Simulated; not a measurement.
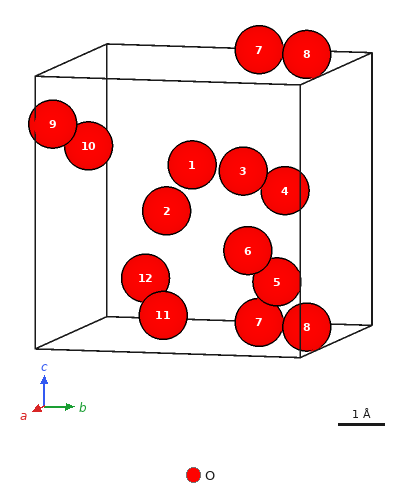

**Figure 1.** The input geometry (spheres-only view of the cell of the calculation, seen slightly off an axis; atoms are numbered from 1 in the order of the input).

Molecular dynamics, with input and output: O (part 1 of 4)

System: O (disordered cell, 12 atoms in the cell).
Method: DFT PBE, scalar-relativistic, plane waves, PAW, spin-polarised.

It belongs to a series of runs on one base structure; here: dynamics from the start. Figures and captions count atoms from 1; the log counts them from 0 in places.

## Input
```yaml
accuracy: low
crystal:
  lattice:
    - [6.087604, 0.0, 0.0]
    - [0.0, 6.087604, 0.0]
    - [0.0, 0.0, 6.087604]
  atoms:
    - { symbol: O, position: [0.20869919, 0.37833338, 0.59343458], spin: 0.56 }
    - { symbol: O, position: [0.19641623, 0.27875162, 0.42014715], spin: 0.56 }
    - { symbol: O, position: [0.60061658, 0.67703838, 0.62654043], spin: 0.55 }
    - { symbol: O, position: [0.46533256, 0.79811831, 0.54269431], spin: 0.56 }
    - { symbol: O, position: [0.87097803, 0.87727712, 0.25880846], spin: 0.56 }
    - { symbol: O, position: [1.00589318, 0.80404169, 0.38702754], spin: 0.56 }
    - { symbol: O, position: [0.30796738, 0.65800593, 0.03653936], spin: 0.56 }
    - { symbol: O, position: [0.35973519, 0.85144893, 0.03160246], spin: 0.56 }
    - { symbol: O, position: [0.92828166, 0.04725667, 0.8173823], spin: 0.56 }
    - { symbol: O, position: [0.77941595, 0.14214379, 0.72315982], spin: 0.56 }
    - { symbol: O, position: [0.78069055, 0.42400308, 0.11066401], spin: 0.56 }
    - { symbol: O, position: [0.6543137, 0.32308389, 0.22893448], spin: 0.56 }
magnetization:
  spin_polarized: true
basis:
  ecutwfc: 420.0
kpoints:
  mp_grid: { grid: [1, 1, 1] }
hamiltonian:
  xc: pbe
scf:
  occupations: { method: fermi_dirac, width: 0.05 }
  lower_state_search: "off"
md:
  timestep: 1
  n_steps: 300
  ensemble: nvt_langevin
  temperature: 700.0
  initial_velocities: maxwell_boltzmann
  seed: 136665
  friction: 0.02
```

Run on 1 thread of INTEL XEON PLATINUM @ 2.30GHz (Emerald Rapids), 24 GiB of memory available, shared host.

Launched with:
```bash
dft run input.yaml --threads 1 --pin off --max-ram 3072MiB --backend cpu --events-out ev --progress --plain --runs-dir out
```

## The program's output
```
Warning: md: disabling space-group detection — thermal motion breaks the input geometry's symmetry, so no spatial operation reduces the k-mesh or symmetrises the density; time reversal is kept, so that k and −k are solved as one point where they differ and the mesh holds both, and exact exchange and, on two spinor components, a DFT+U term hold to it where the run has them: on two components no moment then forms, and a state that bears one, which a typed moment (crystal.atoms[].spin; refused beside efield: under a hybrid functional) reaches, can lie lower, under hf by electronvolts; crystal.symmetry.detect: false (a key that needs symmetry detection or time reversal refuses this as the deck is read) with time_reversal: false beside it drops time reversal too
Engine: dft, x86_64-unknown-linux-gnu
Pseudopotentials: kind: paw
Pseudopotential: O, paw, valence charge 6, recommended cutoff 420 eV (normal), O.paw
Functional definition: PBE
  parameter kappa = 0.804
  parameter beta = 0.06672455060314922
  exchange = pbe_x(kappa = kappa, mu = beta*pi^2/3)
  correlation = pbe_c(beta = beta)
Crystal: 12 atoms, lattice volume = 225.600 Å³
Basis set: ecut = 420 eV, 4385 PW (Γ), exchange–correlation on 90×90×90 points (8 copies of the dense FFT grid, shifted against one another)
Bands: 52, of which v1, the nominal top of the filled ones, is band 36 counted from 1 (35 counted from 0)
Symmetry: 1 space group operations
k-points: 1
Non-local potential: O, projectors of the file, l = 0: 2, l = 1: 2, l = 2: 1
PAW form: soft (Blöchl's): semilocal exchange-correlation on the pseudo side does not see the compensation charge
PAW one-centre angular grid: O, 110 points (default); XC on 64 Gauss nodes
Initial density: superposition of atomic densities (chi_scale 0.1, normalization cell)
Starting moments: Σ|m| = 6.71 μB on 12 of 12 sites
Initial wavefunctions: pseudopotential atomic-orbital guess
Functional: x = pbe(κ = 0.804, μ = 0.2195149727645171), c = pbe(β = 0.06672455060314922)
SCF iter   1: F=—  HF=-6777.610950 eV  |F-HF|=—  |Δ(HF+E_count)|=         —  Δρ=7.61e-2 (↑7.61e-2 ↓4.35e-2)  dr2=3.45e0  dr2_m=5.82e0  M=11.860 μB ∫|m|=11.870 μB  β_m=1.00  ethr=3.10e-3  ⟨swp⟩=6.0  Hψ=372  notcnv=0  defer=5
preconditioner: auto → Resta (q_TF=auto, 2.255 Å⁻¹)  ε∞=3.2  [insulator: Δε(μ)=0.309 eV  Ē_g=12.926 eV  σ=0.050 eV  W_gap=0.91  n_scr=32 (ndim 8)  ℏωp=19.1 eV  f_vac=0.257  D(μ)=2.71/eV (n_scr^D=18)  ε∞_Penn≈3.2]
spin=Collinear: Resta preconditioning applied to the charge; magnetization (m = ρ↑ − ρ↓) channel mixes plain (no charge-response kernel on spin).
SCF iter   2: F=—  HF=-6778.536207 eV  |F-HF|=—  |Δ(HF+E_count)|=   9.25e-1  Δρ=2.64e-2 (↑2.64e-2 ↓1.75e-2)  dr2=1.40e0  dr2_m=1.53e-1  M=12.000 μB ∫|m|=12.138 μB  β_m=1.00  ethr=3.10e-3  ⟨swp⟩=2.5  Hψ=200  notcnv=0  defer=9
SCF iter   3: F=—  HF=-6778.612432 eV  |F-HF|=—  |Δ(HF+E_count)|=   7.62e-2  Δρ=4.07e-3 (↑4.07e-3 ↓3.97e-3)  dr2=3.36e-2  dr2_m=3.81e-3  M=12.000 μB ∫|m|=12.178 μB  β_m=1.00  ethr=1.95e-3  ⟨swp⟩=2.5  Hψ=179  notcnv=0  defer=9
SCF iter   4: F=—  HF=-6779.018666 eV  |F-HF|=—  |Δ(HF+E_count)|=   4.06e-1  Δρ=1.75e-3 (↑1.75e-3 ↓1.56e-3)  dr2=7.61e-3  dr2_m=4.99e-4  M=12.000 μB ∫|m|=12.187 μB  β_m=1.00  ethr=4.67e-5  ⟨swp⟩=2.0  Hψ=193  notcnv=0  defer=9
SCF iter   5: F=—  HF=-6779.236864 eV  |F-HF|=—  |Δ(HF+E_count)|=   2.18e-1  Δρ=6.68e-4 (↑6.68e-4 ↓4.30e-4)  dr2=1.69e-3  dr2_m=1.30e-4  M=12.000 μB ∫|m|=12.191 μB  β_m=0.30  ethr=1.06e-5  ⟨swp⟩=2.0  Hψ=168  notcnv=0  defer=9
Mixer restart at iter 5: flushing history
spin-set hold released at iteration 5 (site moments contracting): the magnetisation degrees of freedom join the quasi-Newton model from the next iteration; the mixer history was flushed
SCF iter   6: F=—  HF=-6779.350540 eV  |F-HF|=—  |Δ(HF+E_count)|=   1.14e-1  Δρ=5.57e-4 (↑5.57e-4 ↓3.43e-4)  dr2=9.21e-4  dr2_m=1.71e-4  M=12.000 μB ∫|m|=12.193 μB  β_m=0.65  ethr=2.35e-6  ⟨swp⟩=2.0  Hψ=179  notcnv=0  defer=9
SCF iter   7: F=—  HF=-6779.465601 eV  |F-HF|=—  |Δ(HF+E_count)|=   1.15e-1  Δρ=2.66e-4 (↑1.65e-4 ↓2.66e-4)  dr2=1.19e-4  dr2_m=6.76e-5  M=12.000 μB ∫|m|=12.200 μB  β_m=0.74  ethr=1.28e-6  ⟨swp⟩=3.0  Hψ=210  notcnv=0  defer=9
SCF iter   8: F=—  HF=-6779.465669 eV  |F-HF|=—  |Δ(HF+E_count)|=   6.82e-5  Δρ=2.49e-4 (↑1.20e-4 ↓2.49e-4)  dr2=2.18e-4  dr2_m=2.29e-5  M=12.000 μB ∫|m|=12.201 μB  β_m=0.62  ethr=1.65e-7  ⟨swp⟩=2.0  Hψ=167  notcnv=0  defer=9
SCF iter   9: F=—  HF=-6779.465631 eV  |F-HF|=—  |Δ(HF+E_count)|=   3.79e-5  Δρ=6.60e-5 (↑5.29e-5 ↓6.60e-5)  dr2=8.52e-6  dr2_m=5.28e-6  M=12.000 μB ∫|m|=12.201 μB  β_m=0.71  ethr=1.65e-7  ⟨swp⟩=2.0  Hψ=167  notcnv=0  defer=9
SCF iter  10: F=—  HF=-6779.465648 eV  |F-HF|=—  |Δ(HF+E_count)|=   1.64e-5  Δρ=1.12e-5 (↑5.57e-6 ↓1.12e-5)  dr2=2.51e-7  dr2_m=1.07e-7  M=12.000 μB ∫|m|=12.201 μB  β_m=0.75  ethr=1.18e-8  ⟨swp⟩=2.0  Hψ=155  notcnv=0  defer=9
SCF iter  11: F=—  HF=-6779.465648 eV  |F-HF|=—  |Δ(HF+E_count)|=   2.78e-7  Δρ=4.58e-6 (↑2.43e-6 ↓4.58e-6)  dr2=1.01e-7  dr2_m=5.77e-9  M=12.000 μB ∫|m|=12.201 μB  β_m=0.73  ethr=1.39e-10  ⟨swp⟩=4.0  Hψ=290  notcnv=0
SCF iter  12: F=-6779.465648 eV  HF=-6779.465648 eV  |F-HF|=4.32e-8  |Δ(HF+E_count)|=   1.45e-8  Δρ=3.80e-6 (↑1.74e-6 ↓3.80e-6)  dr2=6.20e-8  dr2_m=3.24e-9  M=12.000 μB ∫|m|=12.201 μB  ethr=1.39e-10  ⟨swp⟩=4.0  Hψ=262  notcnv=0
SCF 1 converged in 12 iterations: F = -6779.465648 eV  dr2 = 6.20e-8
  greatest PAW one-centre occupation: 0.887 electrons in one spin orbital (limit 2), on the O atom at site 5 (counted from 0), in its partial waves of l = 0
md step     0: t =     0.00 fs  T =   641.7 K  F+E_penalty+E_count = -6779.46564787 eV  E_kin = 0.995302 eV  (12 SCF iters)
Initial density: handed on by an earlier stage of this run
Starting moments: Σ|m| = 6.71 μB on 12 of 12 sites; this step starts from the density that it was given
Initial wavefunctions: those handed on with the density
iter 1 solved again at ethr=8.19e-6 eV; its pass at ethr=3.10e-3 eV (dr2=5.90e-3 eV) is discarded
SCF iter   1: F=—  HF=-6779.451123 eV  |F-HF|=—  |Δ(HF+E_count)|=         —  Δρ=2.77e-3 (↑2.77e-3 ↓1.64e-3)  dr2=6.28e-3  dr2_m=6.67e-3  M=12.000 μB ∫|m|=12.201 μB  β_m=0.30  ethr=8.19e-6  ⟨swp⟩=4.5  Hψ=414  notcnv=0
preconditioner: auto → Resta (q_TF=auto, 2.255 Å⁻¹)  ε∞=3.1  [insulator: Δε(μ)=1.661 eV  Ē_g=13.082 eV  σ=0.050 eV  W_gap=1.00  n_scr=32 (ndim 8)  ℏωp=19.1 eV  f_vac=0.303  D(μ)=0.00/eV (n_scr^D=0)  ε∞_Penn≈3.1]
spin=Collinear: Resta preconditioning applied to the charge; magnetization (m = ρ↑ − ρ↓) channel mixes plain (no charge-response kernel on spin).
SCF iter   2: F=—  HF=-6779.452759 eV  |F-HF|=—  |Δ(HF+E_count)|=   1.64e-3  Δρ=1.93e-3 (↑1.93e-3 ↓1.06e-3)  dr2=1.62e-3  dr2_m=3.57e-3  M=12.000 μB ∫|m|=12.201 μB  β_m=0.51  ethr=8.19e-6  ⟨swp⟩=2.5  Hψ=171  notcnv=0
SCF iter   3: F=—  HF=-6779.455529 eV  |F-HF|=—  |Δ(HF+E_count)|=   2.77e-3  Δρ=6.72e-4 (↑6.72e-4 ↓6.56e-4)  dr2=1.34e-3  dr2_m=4.58e-4  M=12.000 μB ∫|m|=12.201 μB  β_m=0.48  ethr=2.25e-6  ⟨swp⟩=2.0  Hψ=175  notcnv=0
SCF iter   4: F=—  HF=-6779.455649 eV  |F-HF|=—  |Δ(HF+E_count)|=   1.20e-4  Δρ=1.55e-4 (↑1.46e-4 ↓1.55e-4)  dr2=2.90e-5  dr2_m=3.51e-5  M=12.000 μB ∫|m|=12.201 μB  β_m=0.60  ethr=1.86e-6  ⟨swp⟩=2.5  Hψ=162  notcnv=0
SCF iter   5: F=—  HF=-6779.455679 eV  |F-HF|=—  |Δ(HF+E_count)|=   3.08e-5  Δρ=4.83e-5 (↑3.19e-5 ↓4.83e-5)  dr2=5.56e-6  dr2_m=1.68e-6  M=12.000 μB ∫|m|=12.201 μB  β_m=0.62  ethr=4.03e-8  ⟨swp⟩=2.0  Hψ=176  notcnv=0
SCF iter   6: F=—  HF=-6779.455680 eV  |F-HF|=—  |Δ(HF+E_count)|=   4.78e-7  Δρ=2.76e-5 (↑1.87e-5 ↓2.76e-5)  dr2=2.32e-6  dr2_m=4.67e-7  M=12.000 μB ∫|m|=12.201 μB  β_m=0.61  ethr=7.72e-9  ⟨swp⟩=2.5  Hψ=179  notcnv=0
SCF iter   7: F=—  HF=-6779.455680 eV  |F-HF|=—  |Δ(HF+E_count)|=   1.28e-8  Δρ=9.13e-6 (↑6.21e-6 ↓9.13e-6)  dr2=2.38e-7  dr2_m=6.11e-8  M=12.000 μB ∫|m|=12.201 μB  β_m=0.80  ethr=3.23e-9  ⟨swp⟩=1.0  Hψ=104  notcnv=0
SCF iter   8: F=-6779.455680 eV  HF=-6779.455680 eV  |F-HF|=6.10e-8  |Δ(HF+E_count)|=   3.46e-8  Δρ=4.38e-6 (↑2.20e-6 ↓4.38e-6)  dr2=7.61e-8  dr2_m=5.56e-9  M=12.000 μB ∫|m|=12.201 μB  ethr=1.39e-10  ⟨swp⟩=3.5  Hψ=265  notcnv=0
SCF 2 converged in 8 iterations: F = -6779.455680 eV  dr2 = 7.61e-8
  greatest PAW one-centre occupation: 0.887 electrons in one spin orbital (limit 2), on the O atom at site 4 (counted from 0), in its partial waves of l = 0
md step     1: t =     1.00 fs  T =   636.4 K  F+E_penalty+E_count = -6779.45567987 eV  E_kin = 0.987207 eV  (8 SCF iters)
[... from here on the SCF iterations and repeated set-up lines of each step are left out, up to the last step ...]
md step     2: t =     2.00 fs  T =   615.3 K  F+E_penalty+E_count = -6779.42343545 eV  E_kin = 0.954393 eV  (9 SCF iters)
md step     3: t =     3.00 fs  T =   558.5 K  F+E_penalty+E_count = -6779.37733040 eV  E_kin = 0.866261 eV  (9 SCF iters)
md step     4: t =     4.00 fs  T =   490.0 K  F+E_penalty+E_count = -6779.33756232 eV  E_kin = 0.760109 eV  (8 SCF iters)
md step     5: t =     5.00 fs  T =   512.5 K  F+E_penalty+E_count = -6779.32300353 eV  E_kin = 0.794977 eV  (8 SCF iters)
md step     6: t =     6.00 fs  T =   489.2 K  F+E_penalty+E_count = -6779.33026652 eV  E_kin = 0.758863 eV  (8 SCF iters)
md step     7: t =     7.00 fs  T =   565.3 K  F+E_penalty+E_count = -6779.35409732 eV  E_kin = 0.876775 eV  (8 SCF iters)
md step     8: t =     8.00 fs  T =   575.8 K  F+E_penalty+E_count = -6779.38476434 eV  E_kin = 0.893189 eV  (9 SCF iters)
md step     9: t =     9.00 fs  T =   595.8 K  F+E_penalty+E_count = -6779.40548560 eV  E_kin = 0.924230 eV  (9 SCF iters)
md step    10: t =    10.00 fs  T =   575.8 K  F+E_penalty+E_count = -6779.41261321 eV  E_kin = 0.893092 eV  (8 SCF iters)
md step    11: t =    11.00 fs  T =   621.2 K  F+E_penalty+E_count = -6779.40622775 eV  E_kin = 0.963616 eV  (8 SCF iters)
md step    12: t =    12.00 fs  T =   585.4 K  F+E_penalty+E_count = -6779.38178646 eV  E_kin = 0.908077 eV  (9 SCF iters)
md step    13: t =    13.00 fs  T =   557.4 K  F+E_penalty+E_count = -6779.34965841 eV  E_kin = 0.864572 eV  (9 SCF iters)
md step    14: t =    14.00 fs  T =   565.1 K  F+E_penalty+E_count = -6779.30984077 eV  E_kin = 0.876579 eV  (8 SCF iters)
md step    15: t =    15.00 fs  T =   509.8 K  F+E_penalty+E_count = -6779.26425258 eV  E_kin = 0.790824 eV  (8 SCF iters)
md step    16: t =    16.00 fs  T =   503.2 K  F+E_penalty+E_count = -6779.23538956 eV  E_kin = 0.780552 eV  (8 SCF iters)
md step    17: t =    17.00 fs  T =   488.2 K  F+E_penalty+E_count = -6779.22726404 eV  E_kin = 0.757220 eV  (8 SCF iters)
md step    18: t =    18.00 fs  T =   482.7 K  F+E_penalty+E_count = -6779.23632292 eV  E_kin = 0.748693 eV  (8 SCF iters)
md step    19: t =    19.00 fs  T =   537.3 K  F+E_penalty+E_count = -6779.25504069 eV  E_kin = 0.833433 eV  (8 SCF iters)
md step    20: t =    20.00 fs  T =   537.1 K  F+E_penalty+E_count = -6779.27394353 eV  E_kin = 0.833168 eV  (8 SCF iters)
md step    21: t =    21.00 fs  T =   524.0 K  F+E_penalty+E_count = -6779.29375176 eV  E_kin = 0.812736 eV  (7 SCF iters)
md step    22: t =    22.00 fs  T =   586.9 K  F+E_penalty+E_count = -6779.31421903 eV  E_kin = 0.910422 eV  (7 SCF iters)
md step    23: t =    23.00 fs  T =   650.0 K  F+E_penalty+E_count = -6779.33064018 eV  E_kin = 1.008235 eV  (7 SCF iters)
md step    24: t =    24.00 fs  T =   646.8 K  F+E_penalty+E_count = -6779.33824176 eV  E_kin = 1.003257 eV  (9 SCF iters)
md step    25: t =    25.00 fs  T =   592.5 K  F+E_penalty+E_count = -6779.33180982 eV  E_kin = 0.919030 eV  (9 SCF iters)
md step    26: t =    26.00 fs  T =   583.4 K  F+E_penalty+E_count = -6779.30755644 eV  E_kin = 0.904907 eV  (9 SCF iters)
md step    27: t =    27.00 fs  T =   542.2 K  F+E_penalty+E_count = -6779.27256874 eV  E_kin = 0.841043 eV  (8 SCF iters)
md step    28: t =    28.00 fs  T =   485.8 K  F+E_penalty+E_count = -6779.23758229 eV  E_kin = 0.753598 eV  (8 SCF iters)
md step    29: t =    29.00 fs  T =   462.7 K  F+E_penalty+E_count = -6779.21116244 eV  E_kin = 0.717647 eV  (8 SCF iters)
md step    30: t =    30.00 fs  T =   483.6 K  F+E_penalty+E_count = -6779.20208093 eV  E_kin = 0.750104 eV  (8 SCF iters)
md step    31: t =    31.00 fs  T =   527.9 K  F+E_penalty+E_count = -6779.21304430 eV  E_kin = 0.818762 eV  (8 SCF iters)
md step    32: t =    32.00 fs  T =   511.9 K  F+E_penalty+E_count = -6779.23897652 eV  E_kin = 0.794020 eV  (7 SCF iters)
md step    33: t =    33.00 fs  T =   538.7 K  F+E_penalty+E_count = -6779.26132425 eV  E_kin = 0.835549 eV  (7 SCF iters)
md step    34: t =    34.00 fs  T =   626.2 K  F+E_penalty+E_count = -6779.26945100 eV  E_kin = 0.971237 eV  (9 SCF iters)
md step    35: t =    35.00 fs  T =   540.8 K  F+E_penalty+E_count = -6779.25453271 eV  E_kin = 0.838816 eV  (9 SCF iters)
md step    36: t =    36.00 fs  T =   513.5 K  F+E_penalty+E_count = -6779.22245780 eV  E_kin = 0.796481 eV  (8 SCF iters)
md step    37: t =    37.00 fs  T =   538.8 K  F+E_penalty+E_count = -6779.17945023 eV  E_kin = 0.835671 eV  (9 SCF iters)
md step    38: t =    38.00 fs  T =   481.6 K  F+E_penalty+E_count = -6779.13893135 eV  E_kin = 0.747053 eV  (9 SCF iters)
md step    39: t =    39.00 fs  T =   476.0 K  F+E_penalty+E_count = -6779.10232907 eV  E_kin = 0.738292 eV  (9 SCF iters)
md step    40: t =    40.00 fs  T =   462.6 K  F+E_penalty+E_count = -6779.07113910 eV  E_kin = 0.717495 eV  (9 SCF iters)
md step    41: t =    41.00 fs  T =   465.6 K  F+E_penalty+E_count = -6779.06060379 eV  E_kin = 0.722157 eV  (9 SCF iters)
md step    42: t =    42.00 fs  T =   479.9 K  F+E_penalty+E_count = -6779.06106490 eV  E_kin = 0.744445 eV  (9 SCF iters)
md step    43: t =    43.00 fs  T =   533.5 K  F+E_penalty+E_count = -6779.06973211 eV  E_kin = 0.827571 eV  (8 SCF iters)
```

The PBE dynamics run behind this (12 atoms in its input) took 8 min on one thread of Intel Xeon Platinum 8581C (Emerald Rapids). The machine was shared with other jobs. The program was a development build.
